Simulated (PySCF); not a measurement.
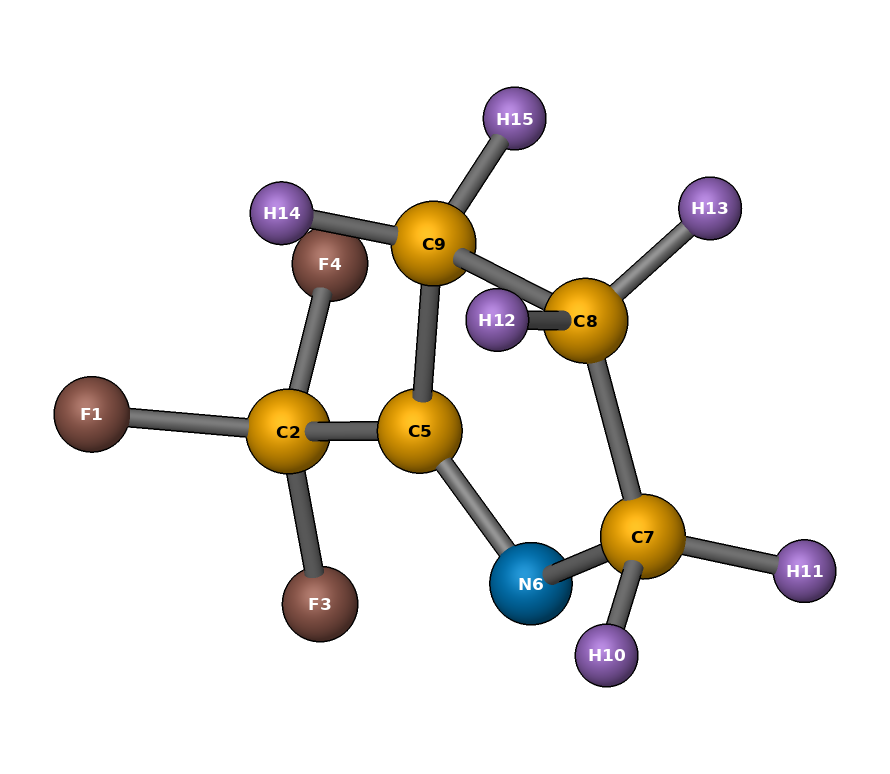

The questions are on isotropic NMR shieldings of the F atoms. Geometry: a frame of a GFN2-xTB molecular-dynamics simulation, not a minimum. Level of theory: GIAO PBE0/pcSseg-1 NMR shielding, non-relativistic, gas phase (PySCF 2.14.0).

Give the isotropic NMR shieldings of the F atoms atom by atom.

```
atom  σ (ppm)
  F1    265.8
  F3    261.1
  F4    241.3
```

The PBE0/pcSseg-1 NMR shielding run behind this (15 atoms in its input) took 72 s of wall time on one thread (processor not recorded).
